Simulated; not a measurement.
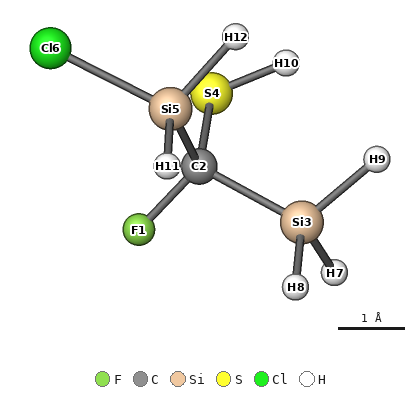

*The structure as given in the input (ball-and-stick view, seen at a tilt; atoms are numbered from 1 in the order of the input).*

Bond lengths as drawn: Cl–Si 2.06 Å, C–F 1.38 Å, C–S 1.87 Å, C–Si 1.83 Å, H–S 1.27 Å and H–Si 1.44 to 1.55 Å.

## Run report: CH₆ClFSSi₂, geometry relaxation (part 1 of 2)

- system: CH₆ClFSSi₂
- method: RKS PBE-D4/def2-SVP

It belongs to a series of runs on one base structure; here: end point B relaxed. Figures and captions count atoms from 1; the log counts them from 0 in places.

**Input**
```yaml
crystal:
  periodic: [false, false, false]
  atoms:
    - { symbol: F, position_ang: [0.7552, -0.1867, -1.6526] }
    - { symbol: C, position_ang: [0.3348, 0.212, -0.4013] }
    - { symbol: Si, position_ang: [0.5617, -1.2074, 0.7245] }
    - { symbol: S, position_ang: [1.43, 1.6341, 0.1119] }
    - { symbol: Si, position_ang: [-1.4501, 0.5975, -0.3495] }
    - { symbol: Cl, position_ang: [-1.9743, 2.0889, -1.6737] }
    - { symbol: H, position_ang: [2.0528, -1.6144, 0.7901] }
    - { symbol: H, position_ang: [-0.1386, -2.3941, 0.314] }
    - { symbol: H, position_ang: [0.195, -0.8828, 2.1803] }
    - { symbol: H, position_ang: [1.21747, 1.52873, 1.36333] }
    - { symbol: H, position_ang: [-2.3203, -0.5614, -0.6608] }
    - { symbol: H, position_ang: [-1.8786, 1.0999, 1.0208] }
basis:
  gaussian: { orbitals: def2-SVP }
hamiltonian:
  xc: pbe
  dispersion: d4
relax:
  f_tol: 0.015
  max_steps: 40
```

Run as:
```bash
dft run input.yaml --threads 2 --pin off --max-ram 3072MiB --backend cpu --events-out ev --progress --plain --runs-dir out
```

**What the program printed**
```
The last accepted step is kept in [file] (removed where the run ends without a failure and the disk answers)
Engine: dft, x86_64-unknown-linux-gnu
Functional definition: PBE
  parameter kappa = 0.804
  parameter beta = 0.06672455060314922
  exchange = pbe_x(kappa = kappa, mu = beta*pi^2/3)
  correlation = pbe_c(beta = beta)
1446 factors; their error is unknown
mean field evaluation 1: about -42924.6960 eV, gradient 3.3e1 eV
mean field evaluation 2: about -42921.5076 eV, gradient 4.8e1 eV
mean field evaluation 4: about -42927.5282 eV, gradient 2.2e0 eV
mean field evaluation 8: about -42927.4261 eV, gradient 1.8e-1 eV
mean field evaluation 16: about -42927.4262 eV, gradient 7.9e-5 eV
mean field -42927.42621858 eV, -1577.5538162784 hartree, gradient 7.9e-5 eV, S^2 0.000000; 0 other end points of the search recorded, 0 dependent functions left out
the calculation of the forces begins
reference -42927.42625488 eV, -1577.5538176121 hartree; 41, 41 occupied and 89, 89 virtual orbitals, 1446 factors
relax step   1: F+E_penalty+E_count = -42927.83513599 eV  Δ(F+E_penalty+E_count) = +0.000e0 eV  max|allowed force component| = 2.797e0 eV/Å  Δτ_max = 0.0000 Å  (27 SCF iters, accepted)
these checks for a lower state are left out or cut short: starts, cluster_reference, orbital_swaps, neighbouring_geometries, increment
1446 factors; their error is unknown
mean field -42927.87518637 eV, -1577.5703155402 hartree, gradient 7.3e-6 eV, S^2 0.000000; 0 other end points of the search recorded, 0 dependent functions left out
[... from here on the field's lines of each further geometry are left out, up to the last ...]
relax step   2: F+E_penalty+E_count = -42928.28044710 eV  Δ(F+E_penalty+E_count) = -4.453e-1 eV  max|allowed force component| = 9.045e-1 eV/Å  Δτ_max = 0.1180 Å  (29 SCF iters, accepted)
relax step   3: F+E_penalty+E_count = -42928.36731303 eV  Δ(F+E_penalty+E_count) = -8.687e-2 eV  max|allowed force component| = 2.749e-1 eV/Å  Δτ_max = 0.1458 Å  (30 SCF iters, accepted)
relax step   4: F+E_penalty+E_count = -42928.38192876 eV  Δ(F+E_penalty+E_count) = -1.462e-2 eV  max|allowed force component| = 3.404e-1 eV/Å  Δτ_max = 0.0867 Å  (29 SCF iters, accepted)
relax step   5: F+E_penalty+E_count = -42928.40080666 eV  Δ(F+E_penalty+E_count) = -1.888e-2 eV  max|allowed force component| = 8.355e-1 eV/Å  Δτ_max = 0.1988 Å  (30 SCF iters, accepted)
relax step   6: F+E_penalty+E_count = -42928.43418958 eV  Δ(F+E_penalty+E_count) = -3.338e-2 eV  max|allowed force component| = 8.890e-1 eV/Å  Δτ_max = 0.1937 Å  (30 SCF iters, accepted)
relax step   7: F+E_penalty+E_count = -42928.49465099 eV  Δ(F+E_penalty+E_count) = -6.046e-2 eV  max|allowed force component| = 5.424e-1 eV/Å  Δτ_max = 0.2000 Å  (30 SCF iters, accepted)
relax step   8: F+E_penalty+E_count = -42928.54422226 eV  Δ(F+E_penalty+E_count) = -4.957e-2 eV  max|allowed force component| = 4.366e-1 eV/Å  Δτ_max = 0.1948 Å  (30 SCF iters, accepted)
relax step   9: F+E_penalty+E_count = -42928.57303100 eV  Δ(F+E_penalty+E_count) = -2.881e-2 eV  max|allowed force component| = 5.272e-1 eV/Å  Δτ_max = 0.2000 Å  (30 SCF iters, accepted)
relax step  10: F+E_penalty+E_count = -42928.58810475 eV  Δ(F+E_penalty+E_count) = -1.507e-2 eV  max|allowed force component| = 1.282e-1 eV/Å  Δτ_max = 0.1216 Å  (29 SCF iters, accepted)
relax step  11: F+E_penalty+E_count = -42928.59102244 eV  Δ(F+E_penalty+E_count) = -2.918e-3 eV  max|allowed force component| = 1.857e-1 eV/Å  Δτ_max = 0.0672 Å  (29 SCF iters, accepted)
relax step  12: F+E_penalty+E_count = -42928.59389608 eV  Δ(F+E_penalty+E_count) = -2.874e-3 eV  max|allowed force component| = 6.378e-2 eV/Å  Δτ_max = 0.0342 Å  (30 SCF iters, accepted)
relax step  13: F+E_penalty+E_count = -42928.59428015 eV  Δ(F+E_penalty+E_count) = -3.841e-4 eV  max|allowed force component| = 1.661e-2 eV/Å  Δτ_max = 0.0118 Å  (30 SCF iters, accepted)
the calculation of the forces begins
reference -42928.19042567 eV, -1577.5819003709 hartree; 41, 41 occupied and 89, 89 virtual orbitals, 1446 factors
relax step  14: F+E_penalty+E_count = -42928.59434378 eV  Δ(F+E_penalty+E_count) = -6.363e-5 eV  max|allowed force component| = 5.543e-3 eV/Å  Δτ_max = 0.0085 Å  (22 SCF iters, accepted)
```

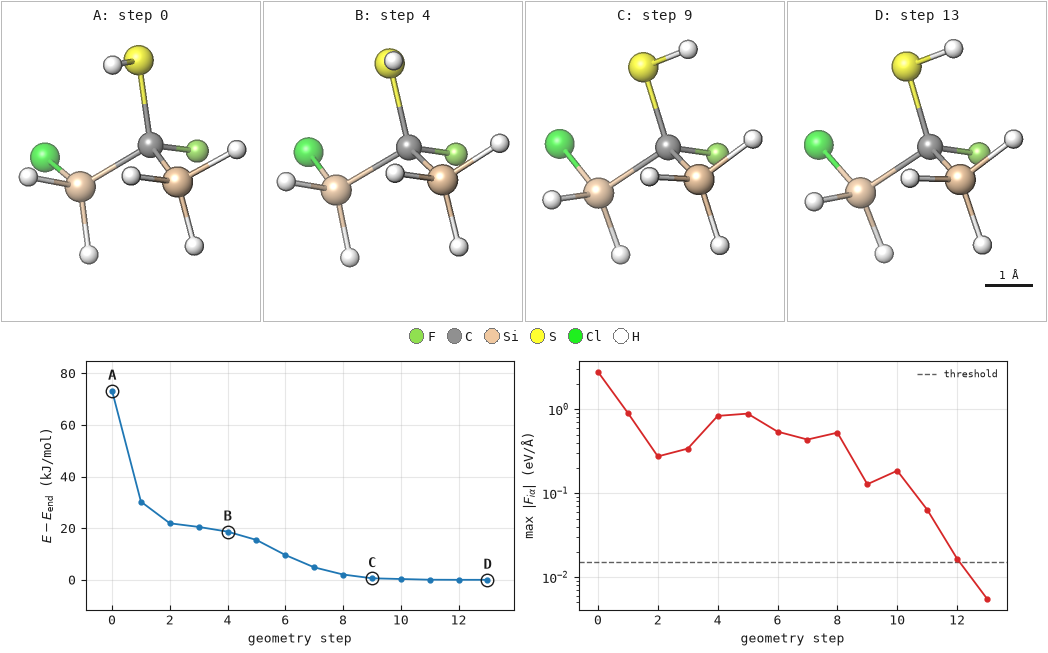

*Frames of the relaxation (ball-and-stick view, seen at a tilt) above the curves, on which the letters mark them (the first geometry is step 0 here and step 1 in the log).*

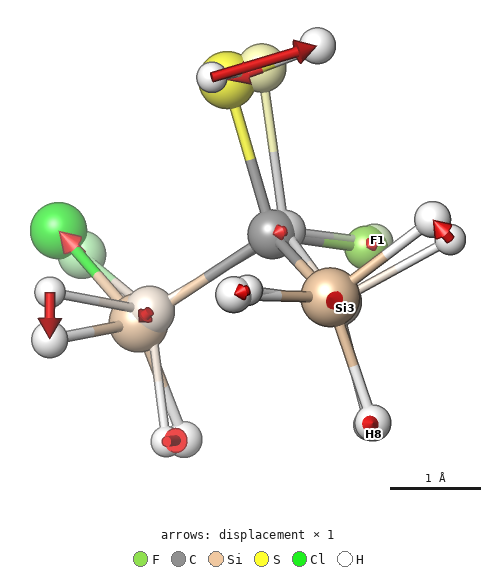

*Start (faint) and end (solid) with the displacements as red arrows, at true length (ball-and-stick view, seen at a tilt). The two geometries are laid on each other by the best rigid fit.*

The atom that moves furthest after the best rigid fit is H10 (1.27 Å). Largest moves by element: H 1.27 Å, S 0.41 Å, Cl 0.40 Å, Si 0.23 Å, C 0.17 Å, F 0.14 Å. Among the contacts that change: C2–Si3 1.826 → 1.924 Å, S4–H10 1.274 → 1.369 Å, Si3–H8 1.438 → 1.503 Å, C2–S4 1.867 → 1.814 Å. Among the angles that change: Si3–C2–Si5 105.5° → 112.0°, H7–Si3–H9 104.2° → 110.4°, C2–Si5–H11 113.7° → 107.7°. After 13 geometry steps the energy has fallen by 73.3 kJ/mol. Largest force component: 2.8 eV/Å at the start, 0.0055 eV/Å at the end. (Atoms are counted from 1 in the order of the input.)

```
1446 factors; their error is unknown
mean field -42928.19038853 eV, -1577.5818990059 hartree, gradient 2.6e-5 eV, S^2 0.000000; 1 other end points of the search recorded, 0 dependent functions left out
the calculation of the forces begins
reference -42928.19042567 eV, -1577.5819003709 hartree; 41, 41 occupied and 89, 89 virtual orbitals, 1446 factors
Total energy: -42928.59438092 eV, -1577.5967454525 hartree
Atom 0 at     0.677375    -0.224452    -1.542570 Å, force    -0.000400     0.000839    -0.000949 eV/Å
Atom 1 at     0.232016     0.234020    -0.273566 Å, force     0.002936    -0.000878     0.002757 eV/Å
Atom 2 at     0.580598    -1.193316     0.968302 Å, force    -0.001824     0.005543    -0.000878 eV/Å
Atom 3 at     1.077374     1.754292     0.242126 Å, force     0.001587    -0.001350    -0.001696 eV/Å
Atom 4 at    -1.641382     0.614057    -0.424801 Å, force    -0.000045     0.003284    -0.000686 eV/Å
Atom 5 at    -1.924889     2.398321    -1.450293 Å, force    -0.000492    -0.002190     0.001196 eV/Å
Atom 6 at     2.072476    -1.371840     1.010768 Å, force     0.003293    -0.001508     0.000591 eV/Å
Atom 7 at    -0.070844    -2.458195     0.484114 Å, force    -0.001169    -0.004500    -0.000586 eV/Å
Atom 8 at     0.057603    -0.839528     2.330238 Å, force     0.000026     0.000340     0.001529 eV/Å
Atom 9 at     2.235594     1.169181     0.677233 Å, force    -0.001321     0.001114     0.000608 eV/Å
Atom 10 at    -2.271767    -0.501365    -1.199794 Å, force    -0.002267    -0.000102    -0.002532 eV/Å
Atom 11 at    -2.239085     0.733156     0.945274 Å, force    -0.000324    -0.000592     0.000645 eV/Å
Dipole moment:     0.064084    -0.271544     0.368657 e Å
```

**Trajectory as extended XYZ (Å, eV, eV/Å), 14 frames, from step=1 to step=14**
```
12
Properties=species:S:1:pos:R:3:forces:R:3 step=1 energy=-42927.83514
F     0.7552   -0.1867   -1.6526    0.1470  -0.2014  -0.8502
C     0.3348    0.2120   -0.4013    0.7899   0.9210   0.0465
Si    0.5617   -1.2074    0.7245    2.2633  -1.1454   2.4158
S     1.4300    1.6341    0.1119    0.3660   0.4037  -2.7966
Si   -1.4501    0.5975   -0.3495   -2.0040   1.2511   0.2542
Cl   -1.9743    2.0889   -1.6737    0.0049   0.2561  -0.3222
H     2.0528   -1.6144    0.7901   -0.5940   0.2838  -0.1478
H    -0.1386   -2.3941    0.3140   -0.8396  -0.8929  -0.4846
H     0.1950   -0.8828    2.1803   -0.0827   0.0832  -0.5372
H     1.2175    1.5287    1.3633   -0.4719  -0.3078   2.7298
H    -2.3203   -0.5614   -0.6608    0.0378  -0.4476  -0.1431
H    -1.8786    1.0999    1.0208    0.3832  -0.2036  -0.1646
12
Properties=species:S:1:pos:R:3:forces:R:3 step=2 energy=-42928.28045
F     0.7011   -0.1966   -1.6412    0.1161  -0.1875  -0.5505
C     0.2955    0.1849   -0.3654    0.4808   0.5725  -0.1295
Si    0.6505   -1.2641    0.7776    0.4178  -0.3923   0.8594
S     1.3504    1.6548    0.1010    0.0974   0.2443  -0.8367
Si   -1.5117    0.6666   -0.3743   -0.7802   0.1889   0.1867
Cl   -1.9733    2.1535   -1.7595    0.1264  -0.1519   0.1812
H     2.1271   -1.6031    0.7670   -0.2606   0.1058  -0.0267
H    -0.1542   -2.4330    0.3432   -0.1500  -0.2795  -0.1252
H     0.2003   -0.8643    2.1705    0.1273  -0.0627  -0.1452
H     1.2291    1.4738    1.4123   -0.0427  -0.1185   0.9045
H    -2.3071   -0.5622   -0.7038   -0.0958   0.0291  -0.0883
H    -1.8225    1.1039    1.0395   -0.0364   0.0520  -0.2298
12
Properties=species:S:1:pos:R:3:forces:R:3 step=3 energy=-42928.36731
F     0.6889   -0.1922   -1.6534   -0.0192  -0.0762  -0.0541
C     0.2883    0.1945   -0.3638    0.1570   0.1728   0.0180
Si    0.6769   -1.2761    0.8131   -0.1977  -0.0599  -0.0044
S     1.3103    1.6955    0.0966   -0.1252  -0.1257   0.2749
Si   -1.5632    0.6602   -0.3805   -0.0721  -0.0238  -0.0375
Cl   -1.9518    2.1595   -1.7632    0.0508  -0.0334   0.0431
H     2.1408   -1.5764    0.7754    0.0623  -0.0086  -0.0152
H    -0.1368   -2.4626    0.3614    0.0916   0.0395   0.0369
H     0.2441   -0.8748    2.1977    0.0476  -0.0198   0.0221
H     1.3552    1.4062    1.4402    0.0549   0.0646  -0.2635
H    -2.3718   -0.5532   -0.7617    0.0095   0.0925   0.0232
H    -1.8960    1.1339    1.0052   -0.0596  -0.0218  -0.0435
```

The PBE-D4/def2-SVP relaxation behind this (12 atoms in its input) took 34 s of wall time on 2 threads of Intel Xeon Platinum 8488C (Sapphire Rapids), with a peak memory of 0.21 GiB. The host was shared, so the time is rough. The program was a development build.
